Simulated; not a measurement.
# SnO: what the fields show

The calculation's input:

```
crystal:
  lattice:
    - [0.0, 2.7375941725, 2.7375941725]
    - [2.7375941725, 0.0, 2.7375941725]
    - [2.7375941725, 2.7375941725, 0.0]
  atoms:
    - { symbol: Sn, position: [0.0, 0.0, 0.0] }
    - { symbol: O, position: [0.25, 0.25, 0.25] }
kpoints:
  mp_grid: { grid: [12, 12, 12] }
  band_path:
    path:
      - [0.0, 0.0, 0.0]
      - [-0.5, -0.5, 0.0]
      - [-0.375, -0.375, 0.25]
      - [-0.375, 0.0, 0.375]
      - [0.0, 0.0, 0.0]
      - [0.0, 0.0, 0.5]
      - [-0.5, -0.25, 0.25]
      - [-0.5, -0.5, 0.0]
    npoints: 5
scf:
  occupations: { method: fermi_dirac, width: 0.08 }
hamiltonian:
  xc: pbe
  pseudopotentials: { kind: paw_fr }
output:
  forces: true
  stress: true
  eigenvalues: true
  efg: { contact_densities: true }
  write_density: true
  write_potential: true
  elf: true
  volumetric_format: npy
magnetization:
  noncollinear: true
  spin_orbit: true
```

Run with:

```sh
dft run input.yaml --threads 1 --pin off --max-ram 2048MiB --backend cpu --events-out ev --progress --plain --runs-dir out
```

Below, planes, directions and counts refer to the conventional cell (a = 5.48 Å, b = 5.48 Å, c = 5.48 Å, α = 90.00°, β = 90.00°, γ = 90.00°).

Space group F-43m.

Level of theory: DFT, PBE, PAW with the program's default frozen-core files, fully relativistic files with spin-orbit coupling.

Core electrons are frozen (PAW), and the valence fields are smoothed inside the atomic spheres.

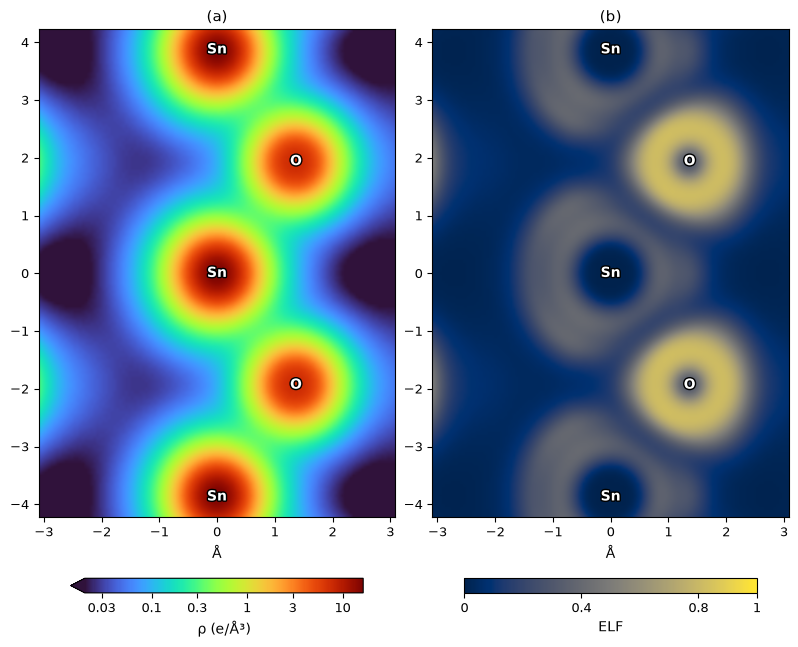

Figure 1. (a) valence pseudo-density; (b) electron localisation function on the (101) plane of the conventional cell.

Q: Read the bonding off the picture.

A: Atoms in the plane: Sn and O. Sn–O (2.37 Å): ρ at the midpoint is about 0.37 e/Å³; the ELF is about 0.20 at the midpoint; no shared electron pair shows on this line. Between the atoms the lowest density in this plane is 0.01 e/Å³.

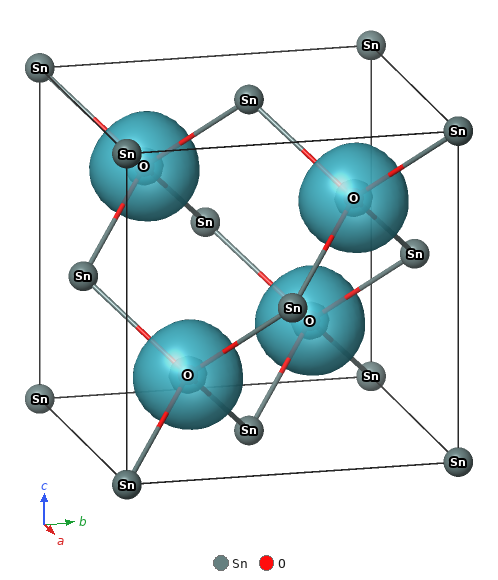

Figure 2. Isosurface of the electron localisation function at 0.65 (cyan), seen slightly off an axis. Only the valence region is drawn (cores and ρ < 0.01 e/Å³ removed). Sticks mark near contacts.

Q: Describe the localisation domains.

A: The ELF exceeds this value in four regions wrapped around O (the valence shell of each), counted in one cell of 8 atoms. Any copies at cell faces, edges or corners count once.

Q: Metal or insulator at this level of theory?

A: It is gapless in this calculation (a metal or semimetal).

Run time: the run behind this (2 atoms in its input) took 18 s of wall time on one thread of AMD EPYC 9B14 (Zen 4), with a peak memory of 0.64 GiB. The host was shared, and the program was a development build.
